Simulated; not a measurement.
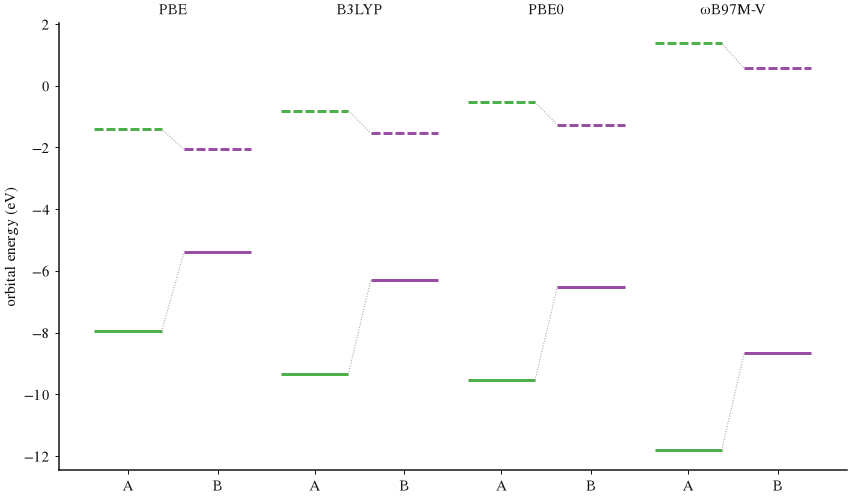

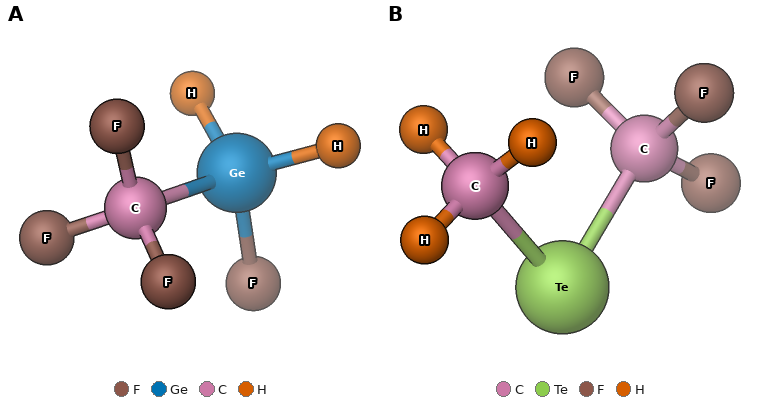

One change: A, CH₂F₄Ge (SMILES [F][GeH2][C](F)(F)F), becomes B, C₂H₃F₃Te (SMILES C[Te]C(F)(F)F). GeH₂F (bound through Ge) on C is replaced by CH₃Te (bound through Te). HOMO (solid) and LUMO (dashed) computed in def2-TZVPP at PBE0-D4/def2-TZVP geometries, both minima by their frequencies, gas phase. Empty levels above zero depend strongly on the basis.

> What does the change do to HOMO and LUMO?

PBE: the HOMO rises by 2.57 eV, the LUMO falls by 0.64 eV, and the separation goes from 6.55 to 3.34 eV. B3LYP: the HOMO rises by 3.04 eV, the LUMO falls by 0.72 eV, and the separation goes from 8.54 to 4.78 eV. PBE0: the HOMO rises by 3.03 eV, the LUMO falls by 0.74 eV, and the separation goes from 9.02 to 5.24 eV. ωB97M-V: the HOMO rises by 3.14 eV, the LUMO falls by 0.80 eV, and the separation goes from 13.18 to 9.24 eV.

> Do the functionals agree on the effect?

They agree on the direction for both levels; the HOMO shift lies between 2.57 and 3.14 eV and the LUMO shift between −0.80 and −0.64 eV, while the separations themselves differ by up to 6.6 eV between functionals.

Known limits of this run: core potentials past krypton; spin-orbit coupling is left out, and with Te it can shift these values.
